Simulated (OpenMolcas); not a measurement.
**Run report: C2H8Si, energy and gradient calculation (part 1 of 2)**

- system: C2H8Si, SMILES C[SiH2]C
- method: MP2/ANO-XS-MB, RHF (OpenMolcas 26.06)

The geometry comes from this level: PBE0-D4/def2-TZVP.

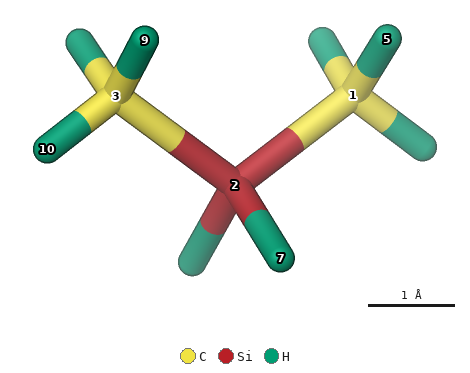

*The structure (stick view, seen at a tilt; atoms are numbered from 1 in the order of the input).*

Bond lengths as drawn: C–H 1.09 Å, C–Si 1.87 Å and H–Si 1.49 Å.

**Input**
```
&GATEWAY
  COORD
  11
  bohr
  C     -1.98459038     1.82774311    -1.24948691
  Si    -0.58430332    -1.23436910    -0.16554001
  C      2.54470520    -0.74133956     1.40916877
  H     -3.80930992     1.52482001    -2.16581511
  H     -0.74020572     2.76769288    -2.60366465
  H     -2.27693101     3.10841050     0.34411913
  H     -0.26437268    -2.95590960    -2.37368499
  H     -2.35289800    -2.49311568     1.63140056
  H      3.88943431     0.14210740     0.11413946
  H      3.34972853    -2.53601246     2.03599093
  H      2.35233108     0.48225811     3.06192324
  BASIS=ANO-XS-MB
  GROUP=NoSym

&SEWARD

&SCF
  PRORBITALS=0

&MBPT2
  FROZEN=7
  GRDT

&ALASKA
```

Run as:
```bash
export MOLCAS_MEM=1860
pymolcas job.inp > job.log
```

**Log**
```
--- Start Module: gateway ---

                                              &GATEWAY

                       available to each process: 1.9 GB of memory, 1 thread

++    Symmetry information:
      ---------------------

                    Character Table for C1

                             E
                    a        1  x, y, xy, Rz, z, xz, Ry, yz, Rx, I
--

++    Basis set information:
      ----------------------

      Basis set label: C.ANO-XS...2S1P.

      Electronic valence basis set:
      ------------------
      Associated Effective Charge   6.000000 au
      Associated Actual Charge      6.000000 au
      Nuclear Model: Finite nucleus - Gaussian distribution
        Gaussian exponent, Xi/bohr**(-2):  6.80775E+08

      Shell  nPrim  nBasis  Cartesian Spherical Contaminant
         s       8       2        X
         p       4       1        X

      Basis set label: SI.ANO-XS...3S2P.

      Electronic valence basis set:
      ------------------
      Associated Effective Charge  14.000000 au
      Associated Actual Charge     14.000000 au
      Nuclear Model: Finite nucleus - Gaussian distribution
        Gaussian exponent, Xi/bohr**(-2):  4.34677E+08

      Shell  nPrim  nBasis  Cartesian Spherical Contaminant
         s      11       3        X
         p       7       2        X

      Basis set label: C.ANO-XS...2S1P.

      Electronic valence basis set:
      ------------------
      Associated Effective Charge   6.000000 au
      Associated Actual Charge      6.000000 au
      Nuclear Model: Finite nucleus - Gaussian distribution
        Gaussian exponent, Xi/bohr**(-2):  6.80775E+08

      Shell  nPrim  nBasis  Cartesian Spherical Contaminant
         s       8       2        X
         p       4       1        X

      Basis set label: H.ANO-XS...1S.

      Electronic valence basis set:
      ------------------
      Associated Effective Charge   1.000000 au
      Associated Actual Charge      1.000000 au
      Nuclear Model: Finite nucleus - Gaussian distribution
        Gaussian exponent, Xi/bohr**(-2):  2.12482E+09

      Shell  nPrim  nBasis  Cartesian Spherical Contaminant
         s       4       1        X
--

++    Molecular structure info:
      -------------------------

                    ************************************************
                    **** Cartesian Coordinates / bohr, angstrom ****
                    ************************************************

     Center  Label                x              y              z                     x              y              z
        1      C1              -1.984590       1.827743      -1.249487             -1.050200       0.967200      -0.661200
        2      SI2             -0.584303      -1.234369      -0.165540             -0.309200      -0.653200      -0.087600
        3      C3               2.544705      -0.741340       1.409169              1.346600      -0.392300       0.745700
        4      H4              -3.809310       1.524820      -2.165815             -2.015800       0.806900      -1.146100
        5      H5              -0.740206       2.767693      -2.603665             -0.391700       1.464600      -1.377800
        6      H6              -2.276931       3.108411       0.344119             -1.204900       1.644900       0.182100
        7      H7              -0.264373      -2.955910      -2.373685             -0.139900      -1.564200      -1.256100
        8      H8              -2.352898      -2.493116       1.631401             -1.245100      -1.319300       0.863300
        9      H9               3.889434       0.142107       0.114139              2.058200       0.075200       0.060400
       10      H10              3.349729      -2.536012       2.035991              1.772600      -1.342000       1.077400
       11      H11              2.352331       0.482258       3.061923              1.244800       0.255200       1.620300

                    ***************************************
                    *    InterNuclear Distances / bohr    *
                    ***************************************

               1 C1            2 SI2           3 C3            4 H4            5 H5            6 H6
    1 C1       0.000000
    2 SI2      3.537270        0.000000
    3 C3       5.846636        3.537440        0.000000
    4 H4       2.064224        4.692003        7.634756        0.000000
    5 H5       2.065380        4.688844        6.261532        3.340037        0.000000
    6 H6       2.065224        4.688761        6.261236        3.340017        3.341712        0.000000
    7 H7       5.206371        2.818149        5.206268        5.717231        5.747950        6.943546
    8 H8       5.206245        2.818043        5.206210        5.716974        6.943534        5.748040
    9 H9       6.261390        4.689055        2.065400        8.147438        5.976096        6.846598
   10 H10      7.634899        4.692294        2.064417        9.241070        8.147592        8.147468
   11 H11      6.261587        4.689046        2.065380        8.147515        6.847327        5.976052

               7 H7            8 H8            9 H9           10 H10          11 H11
    7 H7       0.000000
    8 H8       4.540576        0.000000
    9 H9       5.748138        6.943572        0.000000
   10 H10      5.716929        5.717122        3.340228        0.000000
   11 H11      6.943628        5.747906        3.341829        3.340254        0.000000

                    *******************************************
                    *    InterNuclear Distances / angstrom    *
                    *******************************************

               1 C1            2 SI2           3 C3            4 H4            5 H5            6 H6
    1 C1       0.000000
    2 SI2      1.871842        0.000000
    3 C3       3.093907        1.871933        0.000000
    4 H4       1.092340        2.482901        4.040139        0.000000
    5 H5       1.092952        2.481229        3.313460        1.767471        0.000000
    6 H6       1.092870        2.481185        3.313304        1.767461        1.768358        0.000000
    7 H7       2.755093        1.491300        2.755038        3.025428        3.041684        3.674366
    8 H8       2.755026        1.491244        2.755008        3.025292        3.674360        3.041732
    9 H9       3.313385        2.481341        1.092962        4.311439        3.162414        3.623064
   10 H10      4.040215        2.483055        1.092443        4.890163        4.311520        4.311455
   11 H11      3.313489        2.481336        1.092952        4.311479        3.623449        3.162391

               7 H7            8 H8            9 H9           10 H10          11 H11
    7 H7       0.000000
    8 H8       2.402769        0.000000
    9 H9       3.041784        3.674380        0.000000
   10 H10      3.025269        3.025371        1.767572        0.000000
   11 H11      3.674410        3.041661        1.768420        1.767586        0.000000

                    **************************************
                    *    Valence Bond Angles / degree    *
                    **************************************
                          Atom centers                 Phi
                      4 H4       1 C1       5 H5       107.96
                      4 H4       1 C1       6 H6       107.96
                      5 H5       1 C1       6 H6       108.00
                      7 H7       2 SI2      8 H8       107.34
                      9 H9       3 C3      10 H10      107.96
                      9 H9       3 C3      11 H11      108.00
                     10 H10      3 C3      11 H11      107.96
--

            Nuclear Potential Energy            114.15850428 au

--- Stop Module: gateway /rc=_RC_ALL_IS_WELL_ ---

--- Start Module: seward ---

                                              &SEWARD

                       available to each process: 1.9 GB of memory, 1 thread

               SEWARD will generate:
                  Multipole Moment integrals up to order  2
                  Kinetic Energy integrals
                  Nuclear Attraction integrals (finite nuclei - Gaussian type)
                  One-Electron Hamiltonian integrals
                  Velocity integrals
                  Orbital angular momentum around ( -0.1578  -0.3574  -0.0445 )
                  Velocity quadrupole around ( -0.1578  -0.3574  -0.0445 )
                  Two-Electron Repulsion integrals

                   Integrals are discarded if absolute value <: 1.00E-14
                   Integral cutoff threshold is set to       <: 1.00E-16

            Nuclear Potential Energy            114.15850428 au

      Basis set specifications :
      Symmetry species         a
      Basis functions           27

--- Stop Module: seward /rc=_RC_ALL_IS_WELL_ ---

--- Start Module: scf ---

                                                &SCF

                       available to each process: 1.9 GB of memory, 1 thread

++    Input section:
      --------------

      Header of the integral files:

      Cartesian coordinates in angstrom:
      -----------------------------------------------------
      No.  Label        X            Y            Z
      -----------------------------------------------------
       1   C1        -1.05020000   0.96720000  -0.66120000
       2   SI2       -0.30920000  -0.65320000  -0.08760000
       3   C3         1.34660000  -0.39230000   0.74570000
       4   H4        -2.01580000   0.80690000  -1.14610000
       5   H5        -0.39170000   1.46460000  -1.37780000
       6   H6        -1.20490000   1.64490000   0.18210000
       7   H7        -0.13990000  -1.56420000  -1.25610000
       8   H8        -1.24510000  -1.31930000   0.86330000
       9   H9         2.05820000   0.07520000   0.06040000
      10   H10        1.77260000  -1.34200000   1.07740000
      11   H11        1.24480000   0.25520000   1.62030000
      -----------------------------------------------------
      Nuclear repulsion energy =  114.15850428
--

++    Orbital specifications:
      -----------------------

      Symmetry species               1
                                     a
      Frozen orbitals                0
      Occupied orbitals             17
      Secondary orbitals            10
      Deleted orbitals               0
      Total number of orbitals      27
      Number of basis functions     27
--

      Molecular charge                           0.000

++    Optimization specifications:
      ----------------------------

      SCF Algorithm: Conventional
      Minimized density differences are used
      Number of density matrices in core                 5
      Maximum number of NDDO SCF iterations            400
      Maximum number of HF SCF iterations              400
      Threshold for SCF energy change             1.00E-09
      Threshold for density matrix                1.00E-04
      Threshold for Fock matrix                   1.50E-04
      Threshold for linear dependence             1.00E-09
      Threshold at which DIIS is turned on        1.50E-01
      Maximum depth in the DIIS procedure                5
      Maximum depth in the BFGS Hessian update          30
      Threshold at which QNR/C2DIIS is turned on  7.50E-02
      Threshold for Norm(delta) (QNR/C2DIIS)      1.00E-03
      All orbitals punched on: SCFORB
--

      Input vectors read from INPORB
      Orbital file label: *Guess orbitals

++ Convergence information
                                   SCF        iterations: Energy and convergence statistics

Iter     Tot. SCF        One-elec.       Two-elec.     Energy      Max Dij or  Max Fij      DNorm      TNorm      AccCon     Time
         Energy          Energy          Energy        Change      Delta Norm                                                in Sec.
   1  -368.767657836  -727.393674837   244.467512723   0.00E+00    1.80E-01*   1.39E-01*    7.41E+00   7.75E+01   None         0.
   2  -368.897233928  -730.867814239   247.812076033  -1.30E-01*   7.16E-02*   2.85E-02*    1.26E+00   7.80E+01   EDIIS        0.
   3  -368.904952310  -730.458713756   247.395257168  -7.72E-03*   1.12E-02*   7.11E-03*    3.50E-01   7.80E+01   c2DIIS       0.
   4  -368.905493573  -730.609938852   247.545941002  -5.41E-04*   4.45E-03*   1.94E-03*    3.58E-02   7.80E+01   QNRc2DIIS    0.
   5  -368.905537593  -730.596369527   247.532327656  -4.40E-05*   1.66E-03*   5.48E-04*    3.00E-03   7.80E+01   QNRc2DIIS    0.
   6  -368.905541773  -730.605262141   247.541216090  -4.18E-06*   7.41E-05    4.30E-05     5.50E-04   7.80E+01   QNRc2DIIS    0.
   7  -368.905541788  -730.604669843   247.540623777  -1.52E-08*   2.31E-05    6.50E-06     5.82E-05   7.80E+01   QNRc2DIIS    0.
   8  -368.905541789  -730.604707787   247.540661720  -7.80E-10    1.06E-06    3.30E-07     3.63E-05   7.80E+01   QNRc2DIIS    0.

       Convergence after   8 Iterations
--
```

Timing: the OpenMolcas run behind this (11 atoms in its input) took 2.5 s of wall time on one thread of Arm Neoverse V2. The host was shared with other jobs.
